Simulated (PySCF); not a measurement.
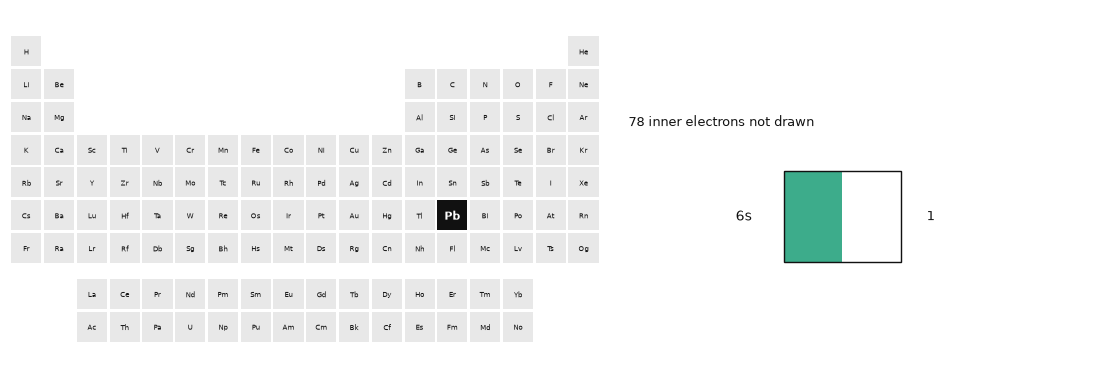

*Left, the place of lead in the periodic table; right, the outer shells of the nominal configuration: a box for each of the 2l + 1 orbitals, shaded by the share of the shell that is filled, with the electron count at the right.*

# Atomic calculation, with input and output: Pb³⁺

Pb³⁺, configuration 1s2 2s2 2p6 3s2 3p6 3d10 4s2 4p6 4d10 4f14 5s2 5p6 5d10 6s1, multiplicity 2. Computed at this level: unrestricted PBE, aug-cc-pwCVDZ-PP with ECP60, scalar-relativistic core potential (PySCF).

## The input
```python
from pyscf import gto, scf, dft, mp, cc
mol = gto.M(atom="Pb 0 0 0", charge=3, spin=1, symmetry="D2h",
            basis="aug-cc-pwCVDZ-PP",
            ecp="aug-cc-pwCVDZ-PP")
mf = dft.UKS(mol, xc="PBE")
mf.irrep_nelec = {'Ag': (4, 3), 'B1g': (1, 1), 'B2g': (1, 1), 'B3g': (1, 1), 'B1u': (1, 1), 'B2u': (1, 1), 'B3u': (1, 1)}
mf.kernel()
```

The script is an equivalent of what the driver set up; the driver started from orbitals of its own, so the log can be shorter than this script's would be, and it computed the properties (radii, ⟨L²⟩, response) afterwards. It held the occupations shell by shell, which the script's counts by irreducible representation don't always enforce.

Hardware: 1 CPU thread, shared host.

## Output (extracts)
```
damping factor = 0
level_shift factor = 0
DIIS = <class 'pyscf.scf.diis.CDIIS'>
diis_start_cycle = 1
diis_space = 10
diis_damp = 0
SCF conv_tol = 1e-09
SCF conv_tol_grad = None
number electrons alpha = 10  beta = 9
XC functionals = PBE
    J. P. Perdew, K. Burke, and M. Ernzerhof.,  Phys. Rev. Lett. 77, 3865 (1996)
    J. P. Perdew, K. Burke, and M. Ernzerhof.,  Phys. Rev. Lett. 78, 1396 (1997)
    J. P. Perdew, K. Burke, and M. Ernzerhof.,  Phys. Rev. Lett. 77, 3865 (1996)
    J. P. Perdew, K. Burke, and M. Ernzerhof.,  Phys. Rev. Lett. 78, 1396 (1997)
cycle= 1 E= -190.92315121964  delta_E= -0.00961  |g|= 0.0259  |ddm|= 0.816
cycle= 2 E= -190.923227230002  delta_E= -7.6e-05  |g|= 0.02  |ddm|= 0.115
cycle= 3 E= -190.92331706044  delta_E= -8.98e-05  |g|= 0.000281  |ddm|= 0.0428
cycle= 4 E= -190.923317082359  delta_E= -2.19e-08  |g|= 1.07e-05  |ddm|= 0.000656
cycle= 5 E= -190.923317082392  delta_E= -3.32e-11  |g|= 3.94e-07  |ddm|= 3.74e-05
converged SCF energy = -190.923317082392  <S^2> = 0.75036868  2S+1 = 2.0003686
```

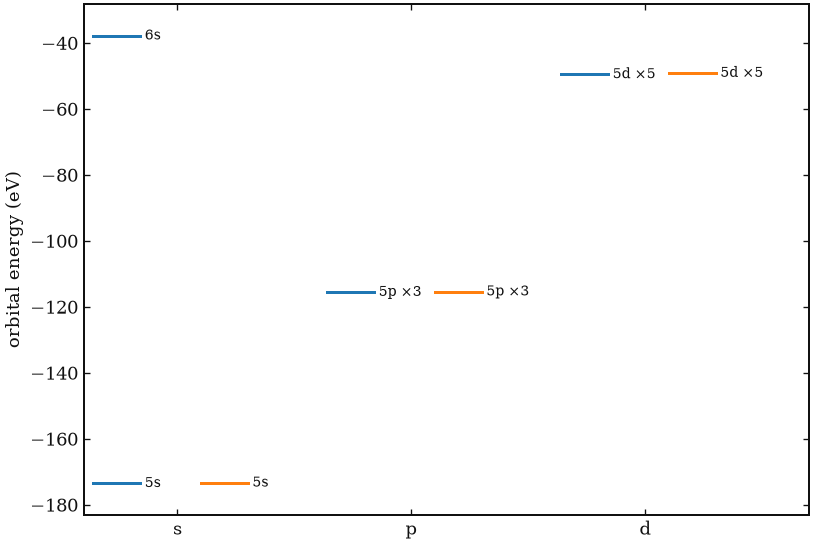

*Orbital energies of the mean field, from the top down to −173.6 eV, by angular momentum, α spin at the left of each column and β at the right; ×n counts the orbitals under one label.*

The highest filled orbital is 6s α at −37.9 eV, the lowest empty one s β at −36.9 eV.

## Key numbers

```tsv
quantity	value
outcome	converged
total energy (valence electrons, under a core potential)	−190.923317 hartree
⟨S²⟩	0.750
static polarisability	7.95 bohr³
C₆ of the like pair	40.6 hartree bohr⁶
SCF iterations	5
CPU time	5 s (integrals apart)
```
